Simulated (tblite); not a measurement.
## C3H12OSi2: polarizability calculation

The run: polarizability calculation of C3H12OSi2, SMILES C[SiH2]CC[SiH2]O. Method and program: IPEA1-xTB, R-SCC (tblite 0.8.0).

The geometry: force field.

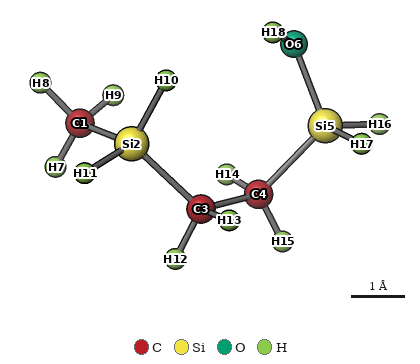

**Figure 1.** The structure (ball-and-stick view, seen at a tilt; atoms are numbered from 1 in the order of the input).

**Input file (script.py)**
```python
"""IPEA1-xTB finite-field polarizability"""
import json
import numpy as np
from tblite.interface import Calculator
from tblite.library import ffi
from tblite.interface import symbols_to_numbers

geometry = """
C     -2.064600    -1.312900    -0.418400
Si    -1.062100    -0.747800     0.994000
C      0.743800    -0.860500     0.579900
C      1.370500    -0.088800    -0.639100
Si     1.454200     1.761600    -0.529700
O     -0.019500     2.547500    -0.442900
H     -1.863200    -2.294200    -0.726200
H     -3.136600    -1.201700    -0.178200
H     -1.948800    -0.606800    -1.257900
H     -1.369400     0.658700     1.400000
H     -1.354000    -1.599200     2.194900
H      1.009000    -1.919200     0.455400
H      1.293600    -0.536600     1.468900
H      0.662700    -0.330200    -1.498000
H      2.303900    -0.489800    -0.846600
H      2.199400     2.316000    -1.667900
H      2.205000     2.143800     0.720700
H     -0.461700     2.571400     0.442900
"""
lines = [l.split() for l in geometry.strip().splitlines()]
symbols = [l[0] for l in lines]
numbers = np.array(symbols_to_numbers(symbols))
positions = np.array([l[1:4] for l in lines], float) / 0.5291772

def dipole(field):
    calc = Calculator("IPEA1-xTB", numbers, positions, charge=0, uhf=0)
    calc.set("verbosity", 0)
    calc.set("accuracy", 0.1)
    calc.add("electric-field", ffi.new("double[3]", list(field)))
    return calc.singlepoint()

F = 0.01  # field step, atomic units
res = dipole([0.0, 0.0, 0.0])
alpha = np.array([(dipole(F * v).get('dipole') - dipole(-F * v).get('dipole')) / (2 * F) for v in np.eye(3)])
print(f"E = {res.get('energy'):.8f} Eh")
print("polarizability tensor (bohr^3)")
for row in alpha:
    print("".join(f"{v:12.4f}" for v in row))
w = np.linalg.eigvalsh((alpha + alpha.T) / 2)
print("principal values", np.round(w, 3), " isotropic %.3f" % w.mean())
out = {k: np.asarray(res.get(k)).tolist() for k in ("energy", "gradient", "charges", "dipole", "orbital-energies", "orbital-occupations")}
out.update(symbols=symbols, positions=(positions * 0.529177210903).tolist(), alpha=alpha.tolist())
json.dump(out, open("results.json", "w"))
```

Machine: 1 thread of Intel Xeon @ 2.70GHz, 189 GiB of memory available, shared host.

Run as:
```bash
python script.py
```

**Output**
```
E = -22.60625842 Eh
polarizability tensor (bohr^3)
     73.2969      3.3801     -2.6407
      3.3610     70.9120     -2.2244
     -2.6368     -2.1500     65.8176
principal values [64.733 68.545 76.749]  isotropic 70.009
```

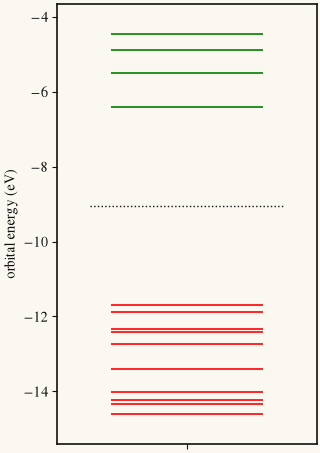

**Figure 2.** Orbital energies near the frontier; the dotted line parts filled from empty levels, and levels within 0.02 eV of each other stand side by side. Highest filled −11.68 eV, lowest empty −6.40 eV, 5.28 eV apart.

**Results in brief**

| quantity | value |
| --- | --- |
| outcome | converged |
| total energy | −22.606258 hartree |
| basis functions | 62 |
| largest force | 4.167 eV/Å |
| HOMO | −11.68 eV |
| LUMO | −6.40 eV |
| dipole moment | 2.06 D |
| wall time | 0.52 s |
| peak memory | 0.11 GiB |

**Notes**

Settings chosen away from the usual ones: displacement. These settings are looser than, or depart from, a standard set-up, so the numbers are not reference values for this system.
